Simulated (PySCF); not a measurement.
CH$_{10}$O$_{2}$Si$_{3}$ (SMILES [SiH3]CO[SiH2]O[SiH3])

Input

```
{"job": {"kind": "uv", "xc": "PBE0", "basis": "def2-SVPD", "nstates": 8, "ntriplets": 3}, "charge": 0, "multiplicity": 1}
Si     2.252154    -0.225533    -1.046772
C      1.260663    -0.594815     0.536580
O      0.855240     0.662022     1.045069
Si    -0.576547     1.091856     1.656158
O     -1.800139     0.485372     0.778425
Si    -2.454714    -0.283107    -0.482494
H      3.413034     0.587851    -0.687052
H      2.680008    -1.500784    -1.630858
H      1.391721     0.498857    -1.980701
H      1.855842    -1.101878     1.302399
H      0.385345    -1.221042     0.337716
H     -0.826110     0.553381     2.990028
H     -0.533303     2.532596     1.499352
H     -1.541399    -0.243990    -1.627135
H     -2.672078    -1.665396    -0.051397
H     -3.697318     0.433554    -0.751671
```

Command:

```sh
OMP_NUM_THREADS=1 python probes_run.py task.json out
```

Geometry: GFN2-xTB.

Method: PBE0/def2-SVPD, SCF density, gas phase in PySCF.

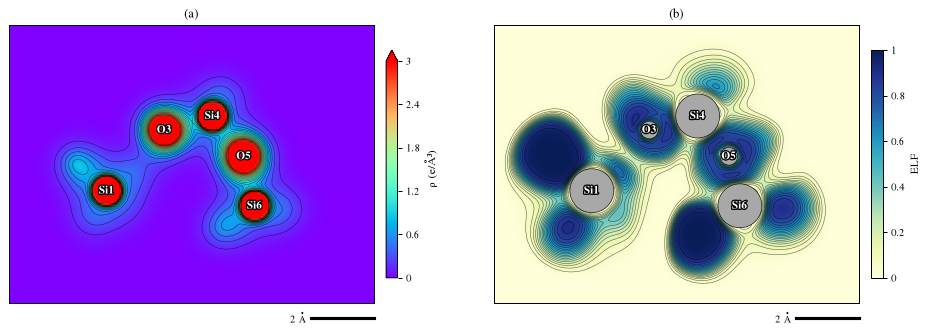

Figure 1. (a) total electron density; (b) electron localisation function on the plane of atoms Si4, O5 and Si6. Grey discs cover the atomic cores in the ELF map.

Question: What does the map show?

Answer: The plane passes through Si and O nuclei.
Si–O (1.61 Å): the density is about 1.2 e/Å³ at the midpoint; the ELF peaks at about 0.85 between the atoms; a short, strongly polar bond.
The ELF also peaks beside O5 and O3, away from the bonds: lone-pair regions.

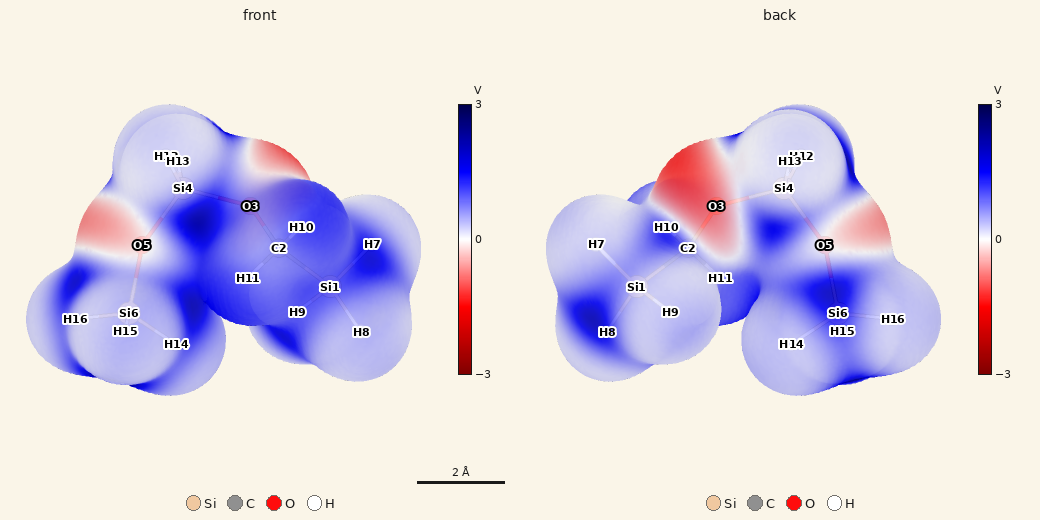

Figure 2. The molecular electrostatic potential painted on the density surface at 0.004 e/bohr³, seen from the front and from behind; red is negative and blue positive.

Question: Describe the electrostatic potential map.

Answer: The most negative region (about −1.2 V) lies over O3, the most positive (about +2.5 V) over Si6. O3 is a likely acceptor of a hydrogen bond.

Question: How polar is the molecule by this calculation?

Answer: Its dipole moment is 1.00 D.

Time and hardware: the TDDFT PBE0/def2-SVPD run behind this (16 atoms in its input) took 50 s (wall time) on one thread of Arm Neoverse V1, with a peak memory of 0.87 GiB. The host was shared, so the time is rough.
